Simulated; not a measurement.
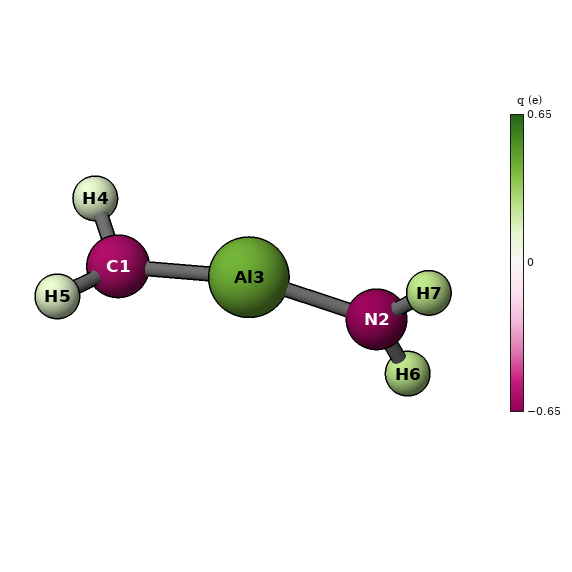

Atoms are coloured by their Mulliken charges. Computed geometry: PBE0-D4/def2-TZVP optimisation. No frequency run is at hand to confirm it as a minimum. Properties computed with RKS PBE0-D4/def2-TZVP.

Give the Mulliken charges atom by atom.

| atom | value (e) |
| --- | --- |
| C1 | −0.58 |
| N2 | −0.62 |
| Al3 | 0.43 |
| H4 | 0.14 |
| H5 | 0.14 |
| H6 | 0.25 |
| H7 | 0.25 |

Mulliken values depend strongly on the basis set and can even reverse the polarity of a bond.

Timing: a run of the PBE0-D4/def2-TZVP calculation behind this (7 atoms in its input) took 21 s of wall time on 2 threads of Arm Neoverse V2. The host was shared, and the program was a development build.
